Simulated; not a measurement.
**Single-point calculation of Ga₂AsP**

The run: single-point calculation of Ga₂AsP (4 atoms in the cell). Method and program: DFT, PBEsol, plane waves, PAW, no spin polarisation.

The structure was built on a prototype by a generator; it need not be a known phase. The run did not end well. The geometry comes from this level: r2SCAN. Figures and captions count atoms from 1; the log counts them from 0 in places.

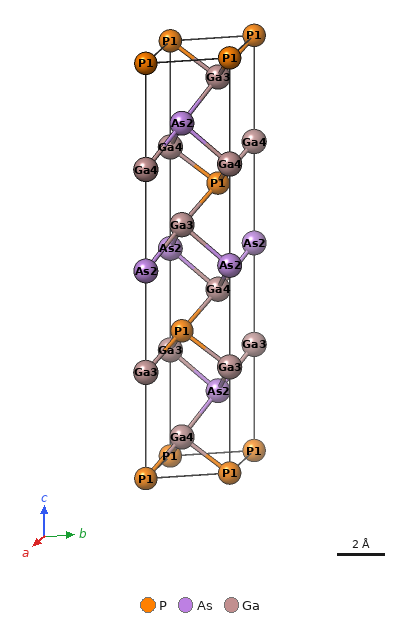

**Figure 1.** The structure (ball-and-stick view of the cell 3 times as large as that of the calculation, set on its symmetry axes, seen slightly off an axis; atoms are numbered from 1 in the order of the input). An atom can appear more than once, as a periodic image. Near neighbours in the periodic cell (some may lie outside the picture): P has 6 Ga at 2.55 Å; As has 6 Ga at 2.67 Å; Ga has 3 As at 2.67 Å and 3 P at 2.55 Å.

Input file
```yaml
crystal:
  lattice:
    - [1.8336328587, 1.0586484246, 6.1219575958]
    - [-1.8336328587, 1.0586484246, 6.1219575958]
    - [0.0, -2.1172968491, 6.1219575958]
  atoms:
    - { symbol: P, position: [1.0, 0.0, 0.0] }
    - { symbol: As, position: [0.5, 0.5, 0.5] }
    - { symbol: Ga, position: [0.2556345104, 0.2556345104, 0.2556345104] }
    - { symbol: Ga, position: [0.7443654896, 0.7443654896, 0.7443654896] }
kpoints:
  mp_grid: { grid: [6, 6, 6] }
hamiltonian:
  xc: pbesol
scf:
  occupations: { method: fermi_dirac, width: 0.02 }
  n_extra_bands: 5
  max_iter: 2
output:
  forces: true
  stress: true
  eigenvalues: true
```

Hardware: 4 threads of Arm Neoverse N1, 112 GiB of memory available, shared host.

Run as:
```bash
dft run input.yaml --threads 4 --pin off --max-ram 3686MiB --backend cpu --events-out ev --progress --plain --runs-dir out
```

Output
```
basis.fft_grid_basis auto: the FFT boxes are laid along the combinations [[1, 0, -1], [0, 1, -1], [0, 0, 1]] of the cell's own vectors, 3.667, 3.667 and 6.478 Å long. The dense box has 25×25×45 points. Along the cell's own vectors, as sized, it would have 45×45×45, 3.24 times as many. Of the 12 symmetry operations that the crystal satisfies within crystal.symmetry.tolerance (time reversal apart; of a slab, those that keep its plane) the dense box along the cell's own vectors carries 12, and the one as laid loses 8 of those. basis.fft_grid_basis: typed keeps the cell's own vectors: state it where this run's energies or levels are differenced outside the engine with another run's, or held beside a run that keeps those vectors.
scf.n_extra_bands = 5 over 23 filled bands (N_el = 46.0): the run solves 28 bands
Engine: dft, aarch64-unknown-linux-gnu
Pseudopotentials: kind: paw
Pseudopotential: P, paw, valence charge 5, recommended cutoff 420 eV (normal), P.paw
Pseudopotential: As, paw, valence charge 15, recommended cutoff 420 eV (normal), As.paw
Pseudopotential: Ga, paw, valence charge 13, recommended cutoff 420 eV (normal), Ga.paw
Functional definition: PBEsol
  exchange = pbesol_x
  correlation = pbesol_c
Crystal: 4 atoms, lattice volume = 71.303 Å³
Basis set: ecut = 420 eV, 1413 PW (Γ), FFT grids on a1−a3, a2−a3, a3, exchange–correlation on 50×50×90 points (8 copies of the dense FFT grid, shifted against one another)
Bands: 28, of which v1, the nominal top of the filled ones, is band 23 counted from 1 (22 counted from 0)
Symmetry: 12 space group operations
Space group: R-3m (ITA 166), of the structure as read, at distance tolerance 4.1e-5 Å
k-points: 32 of 216
Non-local potential: P, projectors of the file, l = 0: 2, l = 1: 2, l = 2: 2
Non-local potential: As, projectors of the file, l = 0: 2, l = 1: 2, l = 2: 3, l = 3: 1
Non-local potential: Ga, projectors of the file, l = 0: 2, l = 1: 2, l = 2: 3, l = 3: 1
PAW form: soft (Blöchl's): semilocal exchange-correlation on the pseudo side does not see the compensation charge
PAW frozen core: P, regenerated for the run's functional, and the local potential with it (the file was generated under x = pbe(κ = 0.804, μ = 0.2195149727645171), c = pbe(β = 0.06672455060314922))
PAW frozen core: As, regenerated for the run's functional, and the local potential with it (the file was generated under x = pbe(κ = 0.804, μ = 0.2195149727645171), c = pbe(β = 0.06672455060314922))
PAW frozen core: Ga, regenerated for the run's functional, and the local potential with it (the file was generated under x = pbe(κ = 0.804, μ = 0.2195149727645171), c = pbe(β = 0.06672455060314922))
PAW one-centre angular grid: P, 110 points (default); XC on 64 Gauss nodes
PAW one-centre angular grid: As, 590 points (default); XC on 64 Gauss nodes
PAW one-centre angular grid: Ga, 590 points (default); XC on 64 Gauss nodes
Initial density: superposition of atomic densities (neutral atoms: chi_scale 0, normalization atom), corrected by the library's trained network
Initial wavefunctions: pseudopotential atomic-orbital guess
Functional: x = pbesol(κ = 0.804, μ = 0.12345679012345678), c = pbesol(β = 0.046)
SCF iter   1: F=—  HF=-13039.744865 eV  |F-HF|=—  |Δ(HF+E_count)|=         —  Δρ=5.87e-3  dr2=3.42e-2  ethr=1.77e-3  ⟨swp⟩=4.8  Hψ=8912  notcnv=0
preconditioner: auto → Kerker (q_TF=auto, 2.536 Å⁻¹)  [metal: Δε(μ)=0.053 eV  Ē_g=14.017 eV  σ=0.020 eV  W_gap=0.49  n_scr=22 (ndim 8)  ℏωp=26.4 eV  f_vac=0.000  D(μ)=3.91/eV (n_scr^D=36)]
SCF iter   2: F=—  HF=-13039.738357 eV  |F-HF|=—  |Δ(HF+E_count)|=   6.51e-3  Δρ=2.92e-3  dr2=1.10e-2  ethr=7.44e-5  ⟨swp⟩=3.1  Hψ=5719  notcnv=0
Error: did not converge after 2 iterations: dr2 = 1.10e-2 (threshold 1.00e-7), under the density mixer `msr1`, which `scf.mixing.algorithm: auto` chose by the deck's other keys (type `scf.mixing.algorithm: msr1` to keep it); raise `scf.max_iter`, which need not help a stalled SCF, or adjust the mixing (`scf.mixing`) or, under a smearing, its width (`scf.occupations.width`, in either direction: another width is another result); this SCF holds its density and magnetisation to the symmetry operations that it keeps, and cannot end on a state that breaks one of them: if the state sought breaks one, re-run with `crystal.symmetry.detect: false`, without `crystal.symmetry.time_reversal: true`, on a non-collinear deck whose state breaks time reversal, with `crystal.symmetry.time_reversal: false` beside it (there exact exchange or a DFT+U term alone can polarise the run; a magnetic state wants starting moments), where the deck allows it (that run may end on another state, and need not converge either); this run sums exchange and correlation on more points than the dense box has (`basis.xc_grid`), where a deck that converges on the dense box may not converge: try another level (where the key is left out runs that use forces, runs that use the stress, dielectric runs by a finite field, finite-displacement phonons, runs of phonons.displacement_patterns under a GGA or a meta-GGA, phonons by method: dfpt, dielectric runs by the response, runs on support functions, runs on PAW files under a meta-GGA or a hybrid on one, runs at kind: all_electron or under a hybrid on a GGA, runs under a text's formulas of a gradient, and runs on PAW files that evaluate rPW86 or Becke's exchange or LYP's correlation can take a finer level, which can go by the root key accuracy; a number is taken as typed), or, where it is served, `1`, the dense box, on which forces and the stress change with where the atoms sit on the grid; a lower level also moves a field's Born charges, by the response (dielectric, § Limitations, in the input reference) or by a finite field; under a meta-GGA, try another mixer (`scf.mixing.algorithm: anderson` or `broyden`); mind that the stability of the state on which such a run converges can go unchecked at the default of `scf.lower_state_search`; see `basis.xc_grid`, Limitations — the other mixer that `auto` picks from is left to try (`scf.mixing.algorithm: broyden`); it can need more iterations, either can converge an SCF that the other leaves open, and the two can end on different states; the input reference at `scf.mixing.algorithm` says more, and from which start to try it
```

What the run reported

```csv
quantity,value
outcome,not converged
space group (tolerance 0.01 Å),R-3m (166)
wall time,1.5 s (CPU time 5.2 s)
peak memory,0.38 GiB
```

What went wrong

Some settings of this run were drawn to be unusual or wrong. The run did not converge. Its last values are not results.
